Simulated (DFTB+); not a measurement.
## C2H3GeO: geometry relaxation

System: C2H3GeO, multiplicity 2.
Method: GFN2-xTB, R-SCC, dispersion built in (DFTB+ 25.1).

The geometry comes from this level: GFN2-xTB.

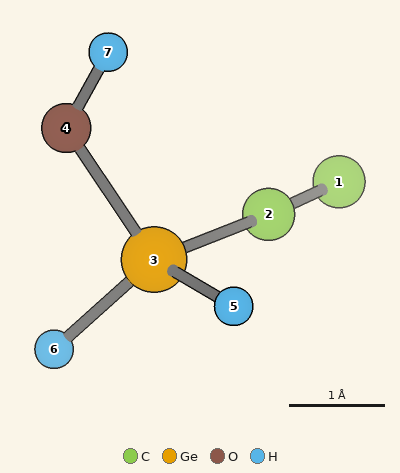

The structure as given in the input (ball-and-stick view, seen at a tilt; atoms are numbered from 1 in the order of the input). Sticks mark near contacts. Bond lengths as drawn: C–C 1.20 Å, C–Ge 1.93 Å, Ge–H 1.50 to 1.51 Å, Ge–O 1.73 Å and H–O 0.96 Å.

**Input file (dftb_in.hsd)**
```
# GFN2-XTB geometry optimisation
Geometry = GenFormat {
  7 C
  C Ge O H
     1  1      0.188480     -2.337350      1.325160
     2  1      0.199110     -1.218980      0.894510
     3  2      0.179390      0.553290      0.136580
     4  3     -0.918870      0.601050     -1.195920
     5  4      1.586090      0.868470     -0.321300
     6  4     -0.426950      1.531270      1.092670
     7  4     -0.807250      0.002250     -1.931700
}
Driver = GeometryOptimisation {
  Optimiser = Rational {}
  MaxSteps = 200
  Convergence = {
    GradElem = 0.001
  }
  AppendGeometries = Yes
}
Hamiltonian = xTB {
  Method = "GFN2-xTB"
  Charge = 0
  SCCTolerance = 1e-08
  Filling = Fermi {
    Temperature [Kelvin] = 300
  }
  SpinPolarisation = Colinear {
    UnpairedElectrons = 1
  }
  SpinConstants = {
    ShellResolvedSpin = No
    C = 0.0
    Ge = 0.0
    O = 0.0
    H = 0.0
  }
}
Analysis = {
  PrintForces = Yes
}
Options = {
  WriteResultsTag = Yes
}
InputVersion = 25.1
```

Machine: 1 thread of Intel Xeon (Granite Rapids), 32 GiB of memory available, shared host.

Run as:
```bash
dftb+ > output.log
```

**Log**
```
|  DFTB+ development version (commit: a23bfb2)

Reading input file 'dftb_in.hsd'
Parser version: 14

--------------------------------------------------------------------------------

Processed input in HSD format written to 'dftb_pin.hsd'

Starting initialization...
--------------------------------------------------------------------------------
OpenMP threads:              1
Chosen random seed:          184670988
Current stacksize:           unlimited
Mode:                        Geometry optimisation relaxation
Self consistent charges:     Yes
SCC-tolerance:                 0.100000E-07
Max. scc iterations:                    100
Shell resolved Hubbard:      Yes
Spin polarisation:           Yes
Nr. of up electrons:            11.000000
Nr. of down electrons:          10.000000
Periodic boundaries:         No
Electronic solver:           Relatively robust
Mixer:                       Broyden mixer
Mixing parameter:                  0.200000
Nr. of chrg. vec. in memory:            100
Max. SCC-cycles:                        100
Max. nr. of geometry steps:             200
tblite library version:      0.3.0
-> parametrization:          GFN2-xTB
-> repulsion:                Yes
-> dispersion:               Yes
-> halogen bonding:          No
-> electrostatics:           Yes
   -> isotropic:             Yes
   -> anisotropic:           Yes
   -> third-order:           Yes
Electronic temperature:              0.950045E-03 H      0.258520E-01 eV
Initial charges:             Set automatically (system chrg:   0.000E+00)
Included shells:             C:  s, p
                            Ge:  s, p, d
                             O:  s, p
                             H:  s
Spin coupling constants:     C   1(s)-1(s):   0.000000E+00
                             C   1(s)-2(p):   0.000000E+00
                             C   2(p)-1(s):   0.000000E+00
                             C   2(p)-2(p):   0.000000E+00
                             Ge  1(s)-1(s):   0.000000E+00
                             Ge  1(s)-2(p):   0.000000E+00
                             Ge  1(s)-3(d):   0.000000E+00
                             Ge  2(p)-1(s):   0.000000E+00
                             Ge  2(p)-2(p):   0.000000E+00
                             Ge  2(p)-3(d):   0.000000E+00
                             Ge  3(d)-1(s):   0.000000E+00
                             Ge  3(d)-2(p):   0.000000E+00
                             Ge  3(d)-3(d):   0.000000E+00
                             O   1(s)-1(s):   0.000000E+00
                             O   1(s)-2(p):   0.000000E+00
                             O   2(p)-1(s):   0.000000E+00
                             O   2(p)-2(p):   0.000000E+00
                             H   1(s)-1(s):   0.000000E+00
Extra options:
                             Mulliken analysis
                             Force calculation
Force type                   original

--------------------------------------------------------------------------------

***  Geometry step: 0

 iSCC Total electronic   Diff electronic      SCC error
    1   -0.11697439E+02    0.00000000E+00    0.10998824E+01
    2   -0.96206941E+01   -0.11697439E+02    0.30436266E+01
    3   -0.11532702E+02    0.20767447E+01    0.69789493E+00
    4   -0.11762886E+02   -0.19120076E+01    0.17731618E+00
    5   -0.11781984E+02   -0.23018456E+00    0.15419526E+00
    6   -0.11783040E+02   -0.19098110E-01    0.10344949E+00
    7   -0.11783673E+02   -0.10552554E-02    0.16146124E-01
    8   -0.11783819E+02   -0.63377320E-03    0.13300811E-01
    9   -0.11783810E+02   -0.14566579E-03    0.16407613E-01
   10   -0.11783856E+02    0.91565141E-05    0.34337677E-02
   11   -0.11783856E+02   -0.45900917E-04    0.15419610E-02
   12   -0.11783857E+02   -0.26468752E-06    0.24196006E-03
   13   -0.11783858E+02   -0.66574629E-06    0.10578001E-03
   14   -0.11783859E+02   -0.16416284E-05    0.11543433E-04
   15   -0.11783859E+02   -0.57398456E-06    0.99084258E-05
   16   -0.11783859E+02   -0.25523832E-06    0.33974625E-05
   17   -0.11783859E+02   -0.11556669E-07    0.44664925E-06
   18   -0.11783859E+02   -0.20289789E-07    0.51833165E-07
   19   -0.11783859E+02    0.10135413E-08    0.32539757E-07
   20   -0.11783859E+02    0.55042193E-10    0.23830651E-08

Total Energy:                      -11.6307364276 H         -316.4884 eV
Extrapolated to 0K:                -11.6307364276 H         -316.4884 eV
Total Mermin free energy:          -11.6307364276 H         -316.4884 eV
Force related energy:              -11.6307364276 H         -316.4884 eV

total energy  -1.1630736E+01 H       energy change -1.1630736E+01 H
gradient norm  7.2067128E-04 H/a0    max. gradient  3.8498540E-04 H/a0
step length    0.0000000E+00 a0      max. step      0.0000000E+00 a0

Geometry converged

--------------------------------------------------------------------------------
--------------------------------------------------------------------------------
SCC                                    +       0.02 ( 84.6%)       0.01 ( 83.3%)
--------------------------------------------------------------------------------
Missing                                +       0.00 ( 15.4%)       0.00 ( 16.7%)
Total                                  =       0.02 (100.0%)       0.02 (100.0%)
--------------------------------------------------------------------------------
```

**Results in brief**

```csv
quantity,value
outcome,converged
Mermin free energy,−11.630736 hartree
basis functions,24
largest force,0.022 eV/Å
dipole moment,1.98 D
peak memory,0.071 GiB
```

**Remarks**

Settings noted for this run: gtol. Further notes kept with the run: no spin polarisation.

Time and hardware: the DFTB+ run behind this (7 atoms in its input) took 0.06 s (wall time) on one thread of Intel Xeon 6975P-C (Granite Rapids). The machine was shared, so the time is rough.
